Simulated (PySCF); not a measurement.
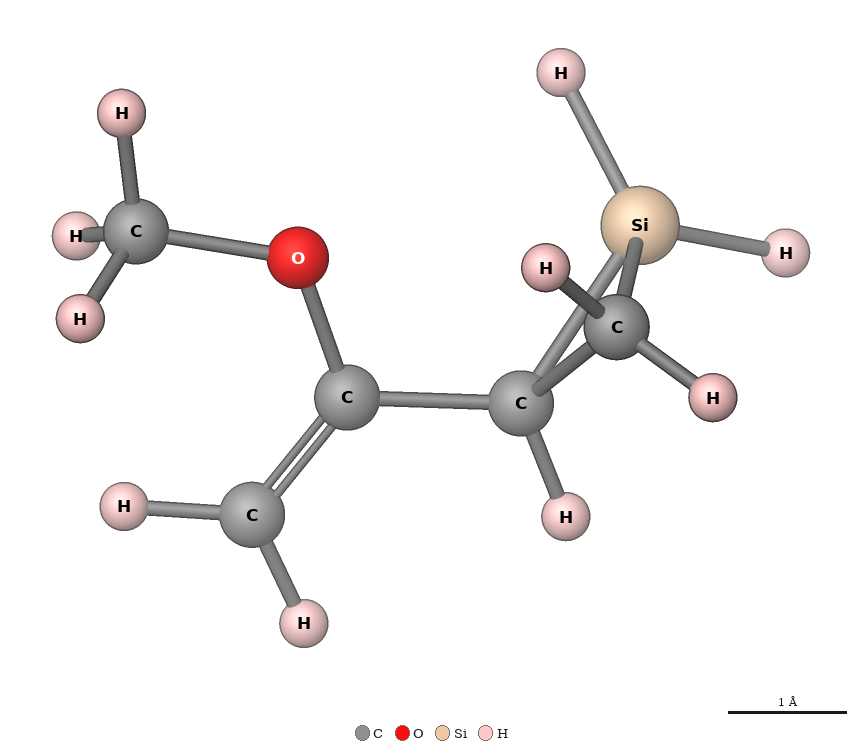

Distant atoms are faded towards the background colour. Computed geometry: PBE0-D3(BJ)/def2-SVP optimisation. No frequency run is at hand to confirm it as a minimum. Masses are those of the most abundant isotopes; constants are for the rigid equilibrium geometry.

Question: What kind of rotor is it, and what are its rotational constants in GHz?

Answer: An asymmetric top (C1): A = 3.91, B = 1.43, C = 1.24 GHz. Ray's parameter κ is −0.86, close to the prolate limit.

Run time: the PBE0-D3(BJ)/def2-SVP geometry optimisation behind this (17 atoms in its input) needed 2.6 min of wall time on one thread of Arm Neoverse V1, with a peak memory of 0.6 GiB. The host was shared, so the time is rough.
